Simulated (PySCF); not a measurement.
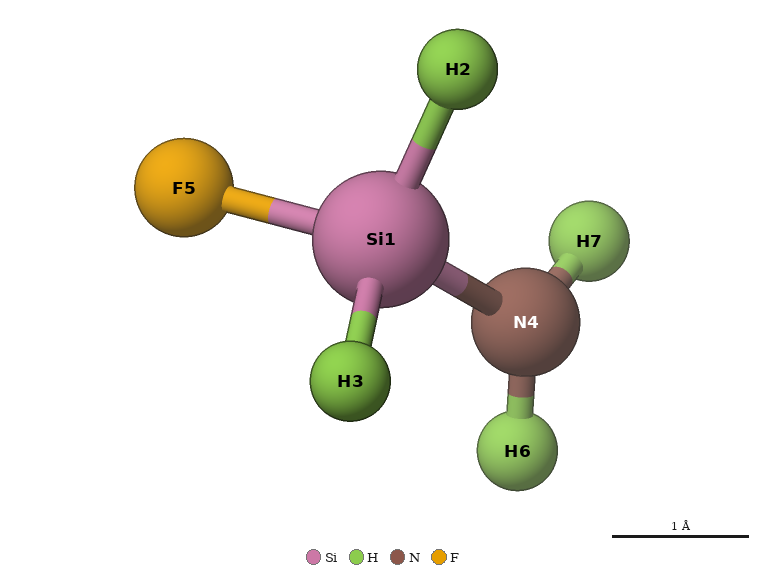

Atoms carry their numbers in the input. Computed geometry: PBE0-D4/def2-TZVP optimisation. No frequency run is at hand to confirm it as a minimum.

Give these bond angles: H2–Si1–H3, H2–Si1–N4, H2–Si1–F5, N4–Si1–F5, Si1–N4–H6, H6–N4–H7.

```tsv
angle	degrees
H2–Si1–H3	114.1
H2–Si1–N4	108.3
H2–Si1–F5	105.8
N4–Si1–F5	114.6
Si1–N4–H6	122.0
H6–N4–H7	111.8
```

Cost: the PBE0-D4/def2-TZVP relaxation behind this (7 atoms in its input) took 29 s of wall time on 4 threads of AMD EPYC 7B13. The host was shared, so the time is rough.
